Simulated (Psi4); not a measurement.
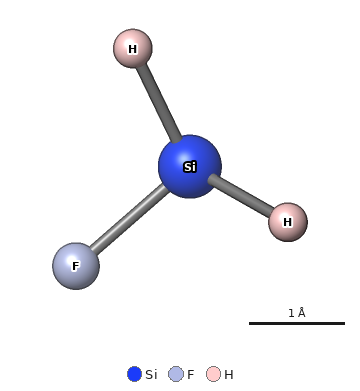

**Figure 1.** The structure (ball-and-stick view, seen at a tilt).

SiH2F: single-point calculation

The run: single-point calculation of SiH2F, multiplicity 2. Method and program: MP2/def2-SVP, UHF (Psi4 1.11).

Input file (run.py):
```python
import psi4

psi4.set_memory('1600 MB')
psi4.set_num_threads(1)
psi4.set_output_file('fh2si.out', False)

molecule = psi4.geometry("""
0 2
Si
F 1 1.596141
H 1 1.474171 2 108.21269
H 1 1.481683 3 113.7168 2 117.44361
units angstrom
symmetry c1
""")

psi4.set_options({
    'basis': 'def2-SVP',
    'reference': 'uhf',
    'num_frozen_docc': 6,
})

result, w = psi4.energy("mp2", molecule=molecule, return_wfn=True)
print('E =', round(result, 9))
```

Machine: 1 thread of Intel Xeon @ 2.50GHz (Skylake/Cascade Lake), 189 GiB of memory available, shared host.

Run as:
```bash
python run.py
```

The program's output:
```
Psi4 1.11 release

    SCF Algorithm Type (re)set to DF.

   => Loading Basis Set <=

    Name: DEF2-SVP
    Role: ORBITAL
    Keyword: BASIS

         ---------------------------------------------------------
                                   SCF
                              UHF Reference
                        1 Threads,   1525 MiB Core
         ---------------------------------------------------------

  ==> Geometry <==

    Molecular point group: c1
    Full point group: C1

    Geometry (in Angstrom), charge = 0, multiplicity = 2:

       Center              X                  Y                   Z               Mass
    ------------   -----------------  -----------------  -----------------  -----------------
         SI           0.024765952044    -0.013141474104    -0.601110148999    27.976926534650
         F            0.024765952044    -0.013141474104     0.995030851001    18.998403162730
         H            0.024765952044     1.387177762504    -1.061855385355     1.007825032230
         H           -1.179121842549    -0.774645766357    -1.008725044945     1.007825032230

  Running in c1 symmetry.

  Rotational constants: A =      4.30483  B =      0.52717  C =      0.49243 [cm^-1]
  Rotational constants: A = 129055.68439  B =  15804.01701  C =  14762.64363 [MHz]
  Nuclear repulsion =   55.864011171382678

  Charge       = 0
  Multiplicity = 2
  Electrons    = 25
  Nalpha       = 13
  Nbeta        = 12

  ==> Algorithm <==

  SCF Algorithm Type is DF.
  DIIS enabled.
  MOM disabled.
  Fractional occupation disabled.
  Guess Type is SAD.
  Energy threshold   = 1.00e-08
  Density threshold  = 1.00e-08
  Integral threshold = 1.00e-12

  ==> Primary Basis <==

  Basis Set: DEF2-SVP
    Blend: DEF2-SVP
    Number of shells: 20
    Number of basis functions: 42
    Number of Cartesian functions: 44
    Spherical Harmonics?: true
    Max angular momentum: 2

   => Loading Basis Set <=

    Name: (DEF2-SVP AUX)
    Role: JKFIT
    Keyword: DF_BASIS_SCF

  ==> Integral Setup <==

  DFHelper Memory: AOs need 0.004 GiB; user supplied 1.118 GiB.
  SCF_SUBTYPE=INCORE selected. In-core MEM_DF algorithm will be used.
  Using in-core AOs.

  ==> MemDFJK: Density-Fitted J/K Matrices <==

    J tasked:                   Yes
    K tasked:                   Yes
    wK tasked:                   No
    Memory [MiB]:              1144
    Algorithm:                 Core
    Schwarz Cutoff:           1E-12
    Mask sparsity (%):       0.1134
    Fitting Condition:        1E-10

   => Auxiliary Basis Set <=

  Basis Set: (DEF2-SVP AUX)
    Blend: DEF2-UNIVERSAL-JKFIT
    Number of shells: 75
    Number of basis functions: 241
    Number of Cartesian functions: 288
    Spherical Harmonics?: true
    Max angular momentum: 4

  Minimum eigenvalue in the overlap matrix is 2.8524489406E-02.
  Reciprocal condition number of the overlap matrix is 7.8085843831E-03.
    Using symmetric orthogonalization.

  ==> Pre-Iterations <==

  SCF Guess: Superposition of Atomic Densities via on-the-fly atomic UHF (no occupation information).

   -------------------------
    Irrep   Nso     Nmo
   -------------------------
     A         42      42
   -------------------------
    Total      42      42
   -------------------------

  ==> Iterations <==

                           Total Energy        Delta E     RMS |[F,P]|

   @DF-UHF iter SAD:  -388.69453642825295   -3.88695e+02   0.00000e+00
   @DF-UHF iter   1:  -389.32464964740933   -6.30113e-01   6.81445e-03 DIIS/ADIIS
   @DF-UHF iter   2:  -389.35400872911623   -2.93591e-02   4.18978e-03 DIIS/ADIIS
   @DF-UHF iter   3:  -389.36435710797679   -1.03484e-02   5.96726e-04 DIIS/ADIIS
   @DF-UHF iter   4:  -389.36517479101457   -8.17683e-04   1.31598e-04 DIIS/ADIIS
   @DF-UHF iter   5:  -389.36523733246577   -6.25415e-05   4.65930e-05 DIIS
   @DF-UHF iter   6:  -389.36524622594516   -8.89348e-06   1.62250e-05 DIIS
   @DF-UHF iter   7:  -389.36524730800801   -1.08206e-06   4.74996e-06 DIIS
   @DF-UHF iter   8:  -389.36524739436800   -8.63600e-08   1.49352e-06 DIIS
   @DF-UHF iter   9:  -389.36524740398096   -9.61296e-09   4.93694e-07 DIIS
   @DF-UHF iter  10:  -389.36524740510731   -1.12635e-09   1.12351e-07 DIIS
   @DF-UHF iter  11:  -389.36524740515836   -5.10454e-11   2.88360e-08 DIIS
   @DF-UHF iter  12:  -389.36524740516165   -3.29692e-12   9.49978e-09 DIIS
  Energy and wave function converged.

  ==> Post-Iterations <==

   @Spin Contamination Metric:   2.386403473E-03
   @S^2 Expected:                7.500000000E-01
   @S^2 Observed:                7.523864035E-01
   @S   Expected:                5.000000000E-01
   @S   Observed:                5.000000000E-01

    Orbital Energies [Eh]
    ---------------------

    Alpha Occupied:

       1A    -68.810374     2A    -26.275460     3A     -6.179548
       4A     -4.295015     5A     -4.287480     6A     -4.285334
       7A     -1.561830     8A     -0.774161     9A     -0.675575
      10A     -0.668520    11A     -0.630267    12A     -0.501545
      13A     -0.350682

    Alpha Virtual:

      14A      0.133666    15A      0.192916    16A      0.215828
      17A      0.284928    18A      0.444103    19A      0.488224
      20A      0.609328    21A      0.643745    22A      0.652419
      23A      0.674279    24A      0.678803    25A      0.812342
      26A      1.095986    27A      1.120978    28A      1.552354
      29A      1.555561    30A      1.558939    31A      1.710410
      32A      1.762554    33A      1.857130    34A      1.929979
      35A      2.033036    36A      2.309762    37A      2.473805
      38A      3.458488    39A      3.465193    40A      3.540649
      41A      3.562301    42A      3.948674

    Beta Occupied:

       1A    -68.804484     2A    -26.272012     3A     -6.170447
       4A     -4.283940     5A     -4.281759     6A     -4.273796
       7A     -1.553041     8A     -0.751156     9A     -0.665499
      10A     -0.648830    11A     -0.601557    12A     -0.485713

    Beta Virtual:

      13A      0.049422    14A      0.160902    15A      0.227909
      16A      0.234503    17A      0.304071    18A      0.449776
      19A      0.562198    20A      0.637916    21A      0.665905
      22A      0.677805    23A      0.710375    24A      0.711119
      25A      0.859016    26A      1.108872    27A      1.134617
      28A      1.555483    29A      1.561367    30A      1.569086
      31A      1.721607    32A      1.770255    33A      1.867134
      34A      1.938464    35A      2.037026    36A      2.317786
      37A      2.481319    38A      3.463436    39A      3.470252
      40A      3.548221    41A      3.564296    42A      3.953550

    Final Occupation by Irrep:
              A
    DOCC [    12 ]
    SOCC [     1 ]
    NA   [    13 ]
    NB   [    12 ]

  @DF-UHF Final Energy:  -389.36524740516165

   => Energetics <=

    Nuclear Repulsion Energy =             55.8640111713826784
    One-Electron Energy =                -652.3704922374612352
    Two-Electron Energy =                 207.1412336609168960
    Total Energy =                       -389.3652474051616537

  UHF NO Occupations:
  HONO-2 :   11  A 1.9999120
  HONO-1 :   12  A 1.9989882
  HONO-0 :   13  A 1.0000000
  LUNO+0 :   14  A 0.0010118
  LUNO+1 :   15  A 0.0000880
  LUNO+2 :   16  A 0.0000648
  LUNO+3 :   17  A 0.0000133

Computation Completed

Properties will be evaluated at   0.000000,   0.000000,   0.000000 [a0]

Properties computed using the SCF density matrix

 Multipole Moments:

 ------------------------------------------------------------------------------------
     Multipole            Electronic (a.u.)      Nuclear  (a.u.)        Total (a.u.)
 ------------------------------------------------------------------------------------

 L = 1.  Multiply by 2.5417464519 to convert [e a0] to [Debye]
 Dipole X            :          1.1764477           -1.1049966            0.0714511
 Dipole Y            :         -0.6037160            0.5863406           -0.0173754
 Dipole Z            :          2.2335542           -2.8928775           -0.6593233
 Magnitude           :                                                    0.6634112

 ------------------------------------------------------------------------------------

	total time  =          5 seconds =       0.08 minutes

  //>>>>>>>>>>>>>>>>>>>>>>>>>>>>>>>>>>>//
  //               DFMP2               //
  //<<<<<<<<<<<<<<<<<<<<<<<<<<<<<<<<<<<//

   => Loading Basis Set <=

    Name: (DEF2-SVP AUX)
    Role: RIFIT
    Keyword: DF_BASIS_MP2

	 --------------------------------------------------------
	                          DF-MP2
	      2nd-Order Density-Fitted Moller-Plesset Theory
	              UMP2 Wavefunction,   1 Threads

	 --------------------------------------------------------

	 --------------------------------------------------------
	                 NBF =    42, NAUX =   138
	 --------------------------------------------------------
	   CLASS    FOCC     OCC    AOCC    AVIR     VIR    FVIR
	   ALPHA       6      13       7      29      29       0
	    BETA       6      12       6      30      30       0
	 --------------------------------------------------------

	-----------------------------------------------------------
	 ==================> DF-MP2 Energies <====================
	-----------------------------------------------------------
	 Reference Energy          =    -389.3652474051616537 [Eh]
	 Singles Energy            =      -0.0000000000000000 [Eh]
	 Same-Spin Energy          =      -0.0650094618133882 [Eh]
	 Opposite-Spin Energy      =      -0.2044694894491156 [Eh]
	 Correlation Energy        =      -0.2694789512625038 [Eh]
	 Total Energy              =    -389.6347263564241530 [Eh]
	-----------------------------------------------------------
	 ================> DF-SCS-MP2 Energies <==================
	-----------------------------------------------------------
	 SCS Same-Spin Scale       =       0.3333333333333333 [-]
	 SCS Opposite-Spin Scale   =       1.2000000000000000 [-]
	 SCS Same-Spin Energy      =      -0.0216698206044627 [Eh]
	 SCS Opposite-Spin Energy  =      -0.2453633873389387 [Eh]
	 SCS Correlation Energy    =      -0.2670332079434015 [Eh]
	 SCS Total Energy          =    -389.6322806131050811 [Eh]
	-----------------------------------------------------------

	total time  =          0 seconds =       0.00 minutes
```

Standard output:
```
E = -389.634726356
```

Results in brief:

| quantity | value |
| --- | --- |
| outcome | converged |
| total energy | −389.634726 hartree |
| SCF energy | −389.365247 hartree |
| MP2 energy | −389.634726 hartree |
| correlation energy | −0.269479 hartree |
| basis functions | 42 |
| ⟨S²⟩ | 0.752 |
| wall time | 12 s (CPU time 4.8 s; the host was busy) |
| peak memory | 0.19 GiB |
